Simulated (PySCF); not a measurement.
Geometry relaxation, with input and output: BNH4

System: BNH4, SMILES BN.
Method: wB97X/def2-TZVP, RKS (PySCF 2.14.0).

The geometry comes from this level: PBE0-D4/def2-TZVP symmetrised. Figures and captions count atoms from 1; the log counts them from 0 in places.

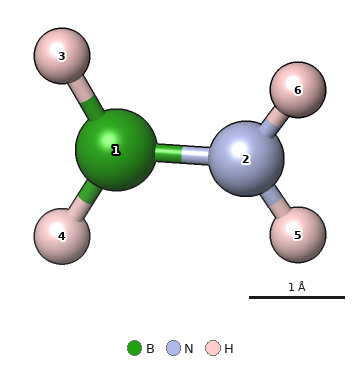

*The starting structure (ball-and-stick view, seen at a tilt; atoms are numbered from 1 in the order of the input).*

Bond lengths as drawn: B–H 1.20 Å, B–N 1.38 Å and H–N 1.01 Å.

Results in brief:

| quantity | value |
| --- | --- |
| outcome | converged |
| total energy | −82.046961 hartree |
| basis functions | 86 |
| HOMO | −11.17 eV |
| LUMO | 2.38 eV |
| zero-point energy | 0.048297 hartree |
| dipole moment | 1.92 D |
| wavenumbers, lowest and highest | 628 and 3733 cm⁻¹ |
| hardware | 1 thread of Intel Xeon @ 2.50GHz (Skylake/Cascade Lake), 189 GiB of memory available, shared host |
| wall time | 7.6 min |
| peak memory | 1.2 GiB |

Remarks:

The record of the run, not the program, notes: symmetry number missed.

The input (job.py):
```python
from pyscf import gto, dft, symm
from pyscf.hessian import thermo
from pyscf.geomopt.geometric_solver import kernel as optimise

mol = gto.M(
    atom='''
B       -0.151938      -0.751660      -0.020162
N        0.122362       0.605340       0.016238
H        0.201993      -1.440080       0.892931
H       -0.735794      -1.200714      -0.963767
H       -0.145252       1.241649      -0.715323
H        0.608337       1.049297       0.776775
''',
    charge=0,
    basis='def2-tzvp',
    max_memory=1860,
    verbose=3,
    spin=0,
)

mf = dft.RKS(mol, xc='wb97x')
mf.conv_tol = 1e-10
mf.grids.level = 4
converged, mol_eq = optimise(mf, maxsteps=80)
print('converged:', converged)
print(mol_eq.tostring())

mf.reset(mol_eq)
mol = mol_eq
mf.kernel()
energy = mf.e_tot
print('Final energy', energy)
hess = mf.Hessian().kernel()
modes = thermo.harmonic_analysis(mol, hess)
thermo.dump_normal_mode(mol, modes)
symm.geom.TOLERANCE = 1e-3  # for the symmetry number
th = thermo.thermo(mf, modes['freq_au'], 298.15, 101325)
thermo.dump_thermo(mol, th)
```

Command:
```bash
OMP_NUM_THREADS=1 python job.py
```

What the program printed:
```
#|     Arguments passed to driver run_optimizer():      |#
customengine              <pyscf.geomopt.geometric_solver.PySCFEngine object>
maxiter                   80
----------------------------------------------------------
Custom engine selected.
Bonds will be generated from interatomic distances less than 1.20 times sum of covalent radii
18 internal coordinates being used (instead of 18 Cartesians)
Internal coordinate system (atoms numbered from 1):
Distance 1-2
Distance 1-3
Distance 1-4
Distance 2-5
Distance 2-6
Angle 2-1-4
Angle 3-1-4
Angle 1-2-6
Angle 5-2-6
Out-of-Plane 1-2-3-4
Out-of-Plane 2-1-5-6
Dihedral 3-1-2-5
Dihedral 3-1-2-6
Dihedral 4-1-2-5
Dihedral 4-1-2-6
Translation-X 1-6
Translation-Y 1-6
Translation-Z 1-6
Rotation-A 1-6
Rotation-B 1-6
Rotation-C 1-6
<class 'geometric.internal.Distance'> : 5
<class 'geometric.internal.Angle'> : 4
<class 'geometric.internal.OutOfPlane'> : 2
<class 'geometric.internal.Dihedral'> : 4
<class 'geometric.internal.TranslationX'> : 1
<class 'geometric.internal.TranslationY'> : 1
<class 'geometric.internal.TranslationZ'> : 1
<class 'geometric.internal.RotationA'> : 1
<class 'geometric.internal.RotationB'> : 1
<class 'geometric.internal.RotationC'> : 1
> ===== Optimization Info: ====
> Job type: Energy minimization
> Maximum number of optimization cycles: 80
> Initial / maximum trust radius (Angstrom): 0.100 / 0.300
> Convergence Criteria:
> Will converge when all 5 criteria are reached:
>  |Delta-E| < 1.00e-06
>  RMS-Grad  < 3.00e-04
>  Max-Grad  < 4.50e-04
>  RMS-Disp  < 1.20e-03
>  Max-Disp  < 1.80e-03
> === End Optimization Info ===

Geometry optimization cycle 1
Cartesian coordinates (Angstrom)
 Atom        New coordinates             dX        dY        dZ
   B  -0.151938  -0.751660  -0.020162    0.000000  0.000000  0.000000
   N   0.122362   0.605340   0.016238    0.000000  0.000000  0.000000
   H   0.201993  -1.440080   0.892931    0.000000  0.000000  0.000000
   H  -0.735794  -1.200714  -0.963767    0.000000  0.000000  0.000000
   H  -0.145252   1.241649  -0.715323    0.000000  0.000000  0.000000
   H   0.608337   1.049297   0.776775    0.000000  0.000000  0.000000

WARN: Mole.unit (angstrom) is changed to Bohr

converged SCF energy = -82.0469487627765
--------------- RKS_Scanner gradients ---------------
         x                y                z
0 B     0.0005030310     0.0025072881     0.0000632088
1 N    -0.0008211600    -0.0040844156    -0.0001110913
2 H    -0.0000164004     0.0001945052    -0.0000986614
3 H     0.0000890807     0.0001691649     0.0001076541
4 H    -0.0001532903     0.0006754128    -0.0005414493
5 H     0.0004034491     0.0005335534     0.0005679109
----------------------------------------------
cycle 1: E = -82.0469487628  dE = -82.0469  norm(grad) = 0.00505484
Step    0 : Gradient = 2.064e-03/4.168e-03 (rms/max) Energy = -82.0469487628
Hessian Eigenvalues: 2.30000e-02 2.80404e-02 2.83452e-02 ... 4.66784e-01 4.66785e-01 4.82131e-01

Geometry optimization cycle 2
Cartesian coordinates (Angstrom)
 Atom        New coordinates             dX        dY        dZ
   B  -0.151938  -0.752458  -0.019778    0.000000 -0.000798  0.000384
   N   0.122881   0.607717   0.016751    0.000519  0.002377  0.000513
   H   0.201455  -1.442558   0.892788   -0.000538 -0.002478 -0.000143
   H  -0.735971  -1.201677  -0.963716   -0.000177 -0.000963  0.000051
   H  -0.145392   1.241848  -0.715119   -0.000140  0.000199  0.000204
   H   0.608374   1.051244   0.776555    0.000037  0.001947 -0.000220
converged SCF energy = -82.0469604012866
--------------- RKS_Scanner gradients ---------------
         x                y                z
0 B     0.0000603949     0.0002838011     0.0000118277
1 N    -0.0000466558    -0.0003504777     0.0000284392
2 H    -0.0000198644    -0.0000831522    -0.0000036317
3 H    -0.0000117185    -0.0000187963    -0.0000155992
4 H     0.0000162477     0.0000462899     0.0000043084
5 H     0.0000088227     0.0001318285    -0.0000366961
----------------------------------------------
cycle 2: E = -82.0469604013  dE = -1.16385e-05  norm(grad) = 0.000489321
Step    1 : Displace = 1.738e-03/2.605e-03 (rms/max) Trust = 1.000e-01 (=) Grad = 1.998e-04/3.547e-04 (rms/max) E (change) = -82.0469604013 (-1.164e-05) Quality = 1.042
Hessian Eigenvalues: 2.30000e-02 2.80404e-02 2.83452e-02 ... 4.55833e-01 4.66987e-01 4.69140e-01

Geometry optimization cycle 3
Cartesian coordinates (Angstrom)
 Atom        New coordinates             dX        dY        dZ
   B  -0.152293  -0.752751  -0.020220   -0.000355 -0.000293 -0.000443
   N   0.122643   0.607692   0.016699   -0.000238 -0.000026 -0.000051
   H   0.201971  -1.441125   0.893204    0.000515  0.001432  0.000416
   H  -0.736240  -1.202695  -0.963812   -0.000269 -0.001018 -0.000096
   H  -0.145351   1.242390  -0.714710    0.000041  0.000543  0.000409
   H   0.608189   1.049982   0.777099   -0.000184 -0.001262  0.000544
converged SCF energy = -82.0469606299312
--------------- RKS_Scanner gradients ---------------
         x                y                z
0 B    -0.0000563608    -0.0000292203    -0.0000958805
1 N     0.0000527193    -0.0000275505     0.0001016511
2 H     0.0000179151     0.0000519743     0.0000189901
3 H    -0.0000148472    -0.0000346581    -0.0000164644
4 H     0.0000178449     0.0000041572     0.0000217083
5 H    -0.0000094922     0.0000463362    -0.0000416922
----------------------------------------------
cycle 3: E = -82.0469606299  dE = -2.28645e-07  norm(grad) = 0.000192231
```

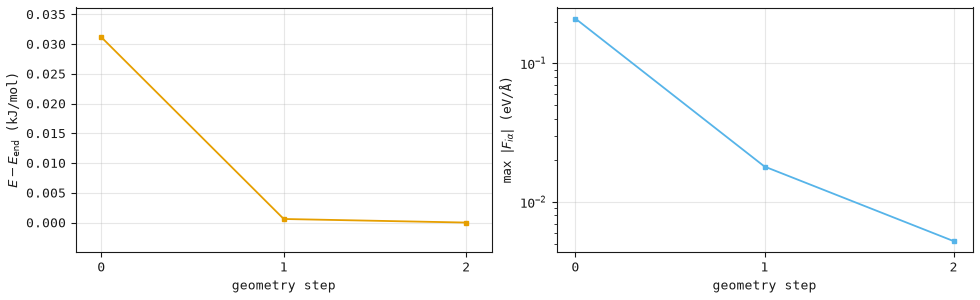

*Progress of the relaxation, step by step (steps are counted from 0).*

The energy falls by 0.03 kJ/mol in 2 geometry steps. Largest force component: 0.21 eV/Å at the start, 0.0052 eV/Å at the end. The atoms keep their places after the best rigid fit (all moves are under 0.005 Å).

```
Step    2 : Displace = 1.016e-03/1.635e-03 (rms/max) Trust = 1.414e-01 (+) Grad = 7.848e-05/1.178e-04 (rms/max) E (change) = -82.0469606299 (-2.286e-07) Quality = 0.675
Hessian Eigenvalues: 2.30000e-02 2.80404e-02 2.83452e-02 ... 4.55833e-01 4.66987e-01 4.69140e-01
Converged! =D

converged: True
B          -0.15229265       -0.75275090       -0.02022043
N           0.12264256        0.60769155        0.01669911
H           0.20197075       -1.44112545        0.89320359
H          -0.73623996       -1.20269504       -0.96381213
H          -0.14535108        1.24239037       -0.71470985
H           0.60818939        1.04998213        0.77709938
converged SCF energy = -82.0469606299318
Final energy -82.04696062993176
Mode                                 0                   1                   2
Irrep
Freq [cm^-1]                      627.9383            747.1683            852.0065
Reduced mass [au]                   1.2573              1.0436              1.0080
Force const [Dyne/A]                0.2921              0.3433              0.4311
Char temp [K]                     903.4634           1075.0089           1225.8476
Normal mode                   x     y     z       x     y     z       x     y     z
       0   B                 0.03 -0.00 -0.01    0.02 -0.01  0.04    0.00  0.00  0.00
       1   N                -0.11  0.02  0.06    0.01 -0.00  0.02   -0.00 -0.00  0.00
       2   H                 0.05 -0.01 -0.03   -0.18 -0.41 -0.19    0.38 -0.08 -0.21
       3   H                 0.06 -0.01 -0.03   -0.00  0.46 -0.17   -0.39  0.08  0.20
       4   H                 0.54 -0.11 -0.29   -0.21 -0.38 -0.23    0.48 -0.09 -0.26
       5   H                 0.54 -0.10 -0.29   -0.03  0.44 -0.21   -0.48  0.09  0.25
Mode                                 3                   4                   5
Irrep
Freq [cm^-1]                     1024.3216           1140.7380           1155.9474
Reduced mass [au]                   1.3502              1.4847              1.2549
Force const [Dyne/A]                0.8347              1.1383              0.9880
Char temp [K]                    1473.7707           1641.2679           1663.1509
Normal mode                   x     y     z       x     y     z       x     y     z
       0   B                 0.14 -0.03 -0.07    0.06 -0.01  0.11    0.01  0.06 -0.00
       1   N                -0.03  0.01  0.01   -0.05  0.01 -0.10   -0.02 -0.11 -0.00
       2   H                -0.52  0.10  0.28   -0.11 -0.35 -0.08    0.23  0.52  0.24
       3   H                -0.52  0.10  0.28    0.04  0.39 -0.07   -0.00  0.56 -0.21
       4   H                -0.02  0.00  0.01    0.14  0.36  0.14   -0.04 -0.15 -0.02
       5   H                -0.02  0.00  0.01   -0.01 -0.40  0.12   -0.02 -0.14  0.01
Mode                                 6                   7                   8
Irrep
Freq [cm^-1]                     1377.5671           1652.9229           2584.1722
Reduced mass [au]                   2.3670              1.2382              1.0591
Force const [Dyne/A]                2.6465              1.9932              4.1672
Char temp [K]                    1982.0123           2378.1880           3718.0484
Normal mode                   x     y     z       x     y     z       x     y     z
       0   B                 0.04  0.21  0.01   -0.01 -0.05 -0.00    0.01  0.07  0.00
       1   N                -0.02 -0.10 -0.00    0.02  0.11  0.00   -0.00 -0.01 -0.00
       2   H                -0.16 -0.19 -0.24    0.03  0.01  0.05    0.20 -0.39  0.52
       3   H                 0.07 -0.25  0.22   -0.02  0.02 -0.05   -0.33 -0.26 -0.54
       4   H                -0.09 -0.23 -0.08   -0.27 -0.44 -0.35    0.00  0.00  0.01
       5   H                -0.01 -0.25  0.07    0.07 -0.53  0.33   -0.00  0.01 -0.01
Mode                                 9                  10                  11
Irrep
Freq [cm^-1]                     2665.1557           3639.1220           3732.8514
Reduced mass [au]                   1.1357              1.0493              1.0990
Force const [Dyne/A]                4.7530              8.1874              9.0223
Char temp [K]                    3834.5657           5235.8863           5370.7421
Normal mode                   x     y     z       x     y     z       x     y     z
       0   B                 0.05 -0.01  0.09    0.00  0.00  0.00   -0.00  0.00 -0.00
       1   N                -0.00  0.00 -0.00   -0.01 -0.05 -0.00   -0.04  0.01 -0.07
       2   H                -0.19  0.38 -0.50   -0.00  0.00 -0.00    0.00 -0.00  0.00
       3   H                -0.32 -0.25 -0.52    0.00 -0.00  0.00    0.00 -0.00  0.00
       4   H                 0.00  0.00  0.01   -0.19  0.42 -0.51    0.18 -0.43  0.49
       5   H                 0.00 -0.00  0.01    0.33  0.29  0.53    0.32  0.30  0.51
temperature 298.1500 [K]
pressure 101325.00 [Pa]
Rotational constants [GHz] 138.96140 27.77523 23.14839
Symmetry number 1
Zero-point energy (ZPE) 0.04830 [Eh]   126803.629 [J/mol]
                           tot       elec      trans        rot        vib
Entropy [J/mol/K]       233.801      0.000    150.677     78.769      4.355
Cv [J/mol/K]             38.655      0.000     12.472     12.472     13.711
Cp [J/mol/K]             46.969      0.000     20.786     12.472     13.711
Internal energy [J/mol]                      3718.434   3718.434 127828.916
Internal energy [Eh]   -81.99544  -82.04696
Enthalpy [J/mol]                             6197.391   3718.434 127828.916
Enthalpy [Eh]          -81.99450
Gibbs free energy [J/mol]                  -38726.833 -19766.440 126530.339
Gibbs free energy [Eh] -82.02105
```

Trajectory as extended XYZ (Å, eV, eV/Å), 3 frames, from step=0 to step=2:
```
6
Properties=species:S:1:pos:R:3:forces:R:3 step=0 energy=-2232.61121
B    -0.1519   -0.7517   -0.0202   -0.0259  -0.1289  -0.0032
N     0.1224    0.6053    0.0162    0.0422   0.2100   0.0057
H     0.2020   -1.4401    0.8929    0.0008  -0.0100   0.0051
H    -0.7358   -1.2007   -0.9638   -0.0046  -0.0087  -0.0055
H    -0.1453    1.2416   -0.7153    0.0079  -0.0347   0.0278
H     0.6083    1.0493    0.7768   -0.0207  -0.0274  -0.0292
6
Properties=species:S:1:pos:R:3:forces:R:3 step=1 energy=-2232.61153
B    -0.1519   -0.7525   -0.0198   -0.0031  -0.0146  -0.0006
N     0.1229    0.6077    0.0168    0.0024   0.0180  -0.0015
H     0.2015   -1.4426    0.8928    0.0010   0.0043   0.0002
H    -0.7360   -1.2017   -0.9637    0.0006   0.0010   0.0008
H    -0.1454    1.2418   -0.7151   -0.0008  -0.0024  -0.0002
H     0.6084    1.0512    0.7766   -0.0005  -0.0068   0.0019
6
Properties=species:S:1:pos:R:3:forces:R:3 step=2 energy=-2232.61154
B    -0.1523   -0.7528   -0.0202    0.0029   0.0015   0.0049
N     0.1226    0.6077    0.0167   -0.0027   0.0014  -0.0052
H     0.2020   -1.4411    0.8932   -0.0009  -0.0027  -0.0010
H    -0.7362   -1.2027   -0.9638    0.0008   0.0018   0.0008
H    -0.1454    1.2424   -0.7147   -0.0009  -0.0002  -0.0011
H     0.6082    1.0500    0.7771    0.0005  -0.0024   0.0021
```

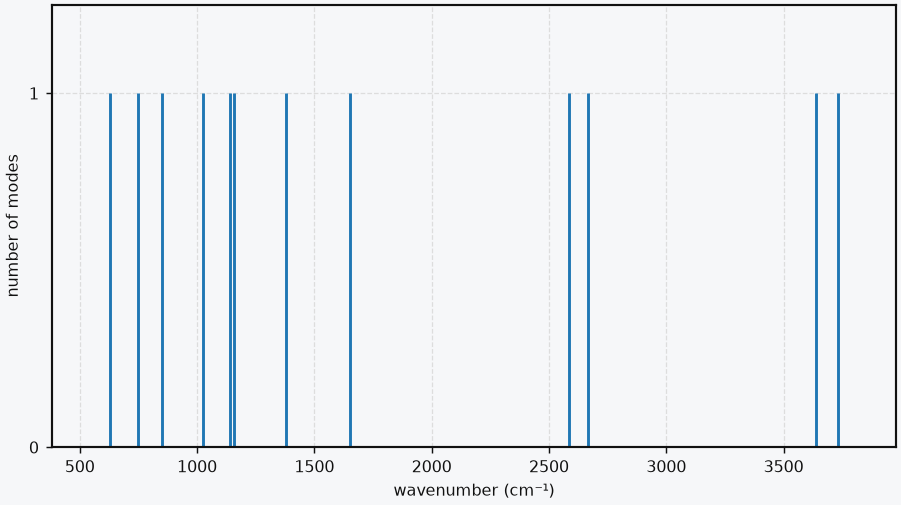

*Harmonic vibrational wavenumbers from the force constants; neighbouring modes closer than 14 cm⁻¹ are counted in one stick.*

12 modes from 628 to 3733 cm⁻¹, none imaginary.

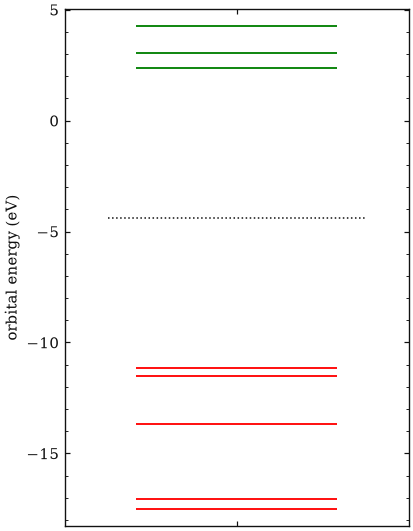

*Orbital energies near the frontier; the dotted line parts filled from empty levels, and levels within 0.02 eV of each other stand side by side.*

Highest filled −11.17 eV, lowest empty 2.38 eV, 13.55 eV apart.
